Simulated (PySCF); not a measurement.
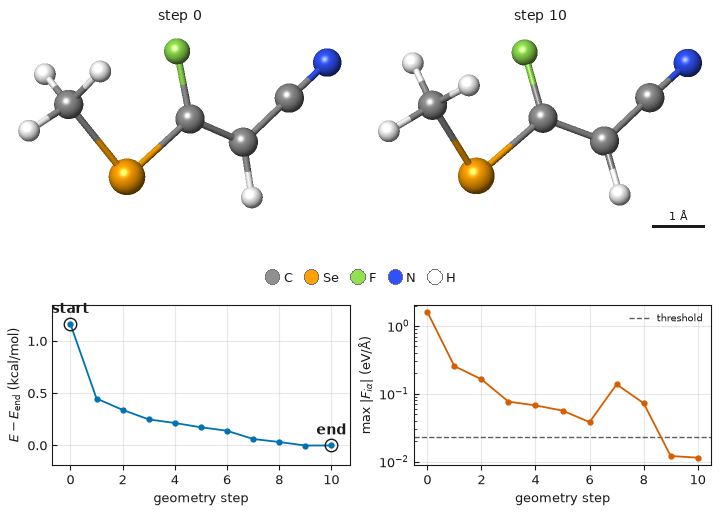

First and last geometry of a relaxation of C4H4FNSe, with the history of the run. The picture is a ball-and-stick view, seen from a free direction.

The start comes from GFN2-xTB.

Level of theory: PySCF, PBE0-D3(BJ)/def2-SVP geometry optimisation, gas phase. 

Read the history and describe the run.

It converged. The energy falls by 1.16 kcal/mol in 10 geometry steps. Largest force component: 1.6 eV/Å at the start, 0.011 eV/Å at the end. The atom that moves furthest after the best rigid fit is the F atom (0.50 Å). Largest moves by element: F 0.50 Å, H 0.41 Å, Se 0.34 Å, C 0.21 Å, N 0.01 Å. Near-neighbour distances that change, for instance: C–C 1.402 → 1.418 Å, C–N 1.147 → 1.161 Å, C–F 1.334 → 1.321 Å, C–H 1.081 → 1.092 Å. Among other motions, groups turn about C–Se by about 30°. The run took roughly 4 core-minutes on a shared host.
